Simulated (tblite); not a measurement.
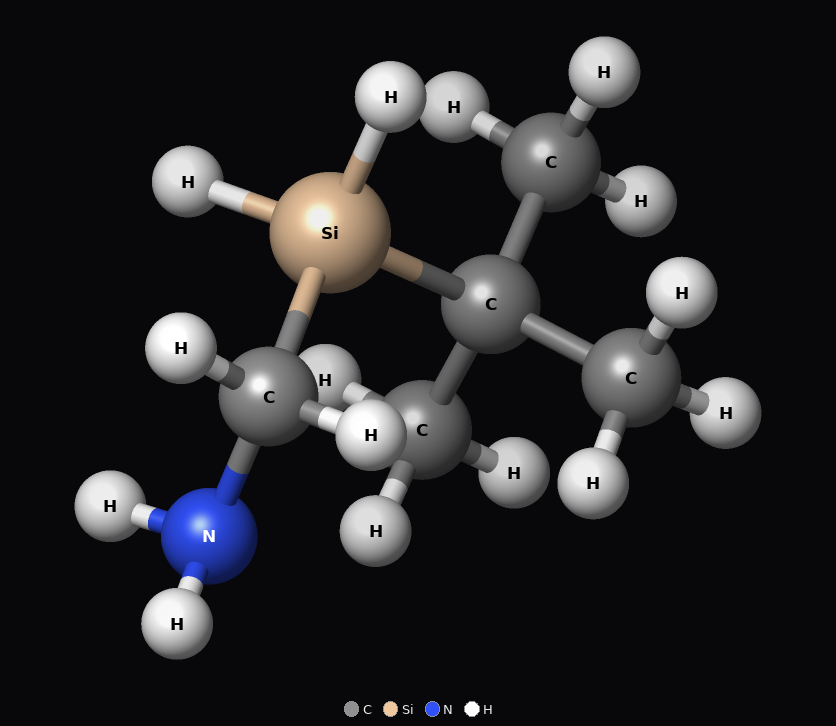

A ball-and-stick model of a molecule. Every bond is drawn as one stick, whatever its order.

The computed structure is the end point of a GFN2-xTB optimisation. A GFN2-xTB frequency run at this geometry shows a minimum.

### What is the molecular formula?

C5H15NSi, 22 atoms: 5 carbon, 15 hydrogen, 1 nitrogen and 1 silicon.

### Name functional groups in it.

Among them: primary amine, Si–H bond.

### Give a SMILES string for it.

CC(C)(C)[SiH2]CN

The GFN2-xTB harmonic vibrations run behind this (22 atoms in its input) needed 1.5 s of wall time on one thread of Arm Neoverse N1, with a peak memory of 0.18 GiB. The host was shared with other jobs, which can slow a run.
